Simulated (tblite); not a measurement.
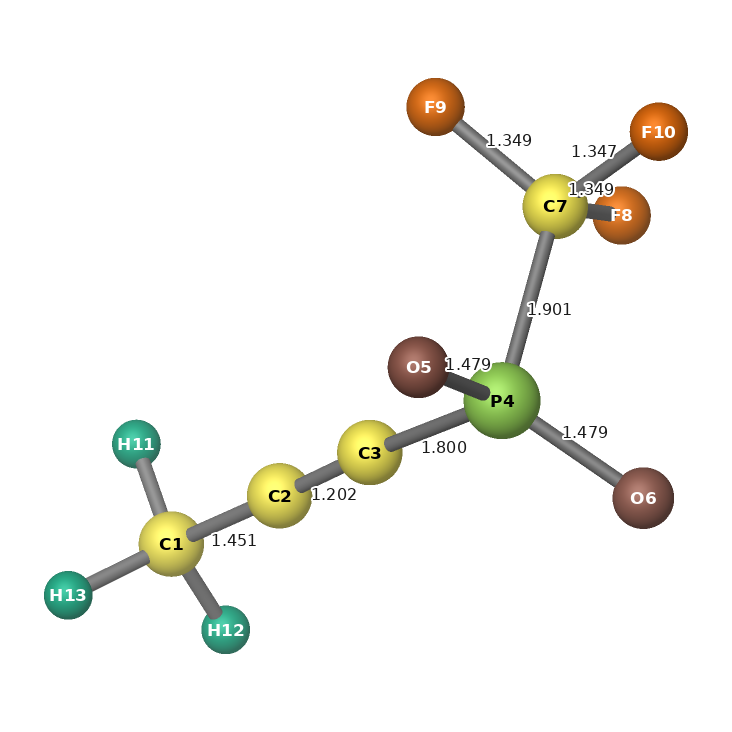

Bond lengths are marked in Å; every bond is drawn as one stick. Charge −1, singlet. The computed structure is the end point of a GFN2-xTB optimisation. A GFN2-xTB frequency run at this geometry shows a minimum.

Assign a bond order to each marked bond.

Answer. C1–C2 single; C2–C3 triple; C3–P4 single; P4–O5 delocalised (between two orders); P4–O6 delocalised (between two orders); P4–C7 single; C7–F8 single; C7–F9 single; C7–F10 single. This is one Lewis structure.

Give the structure as SMILES.

Answer. CC#C[P@](=O)([O-])C(F)(F)F
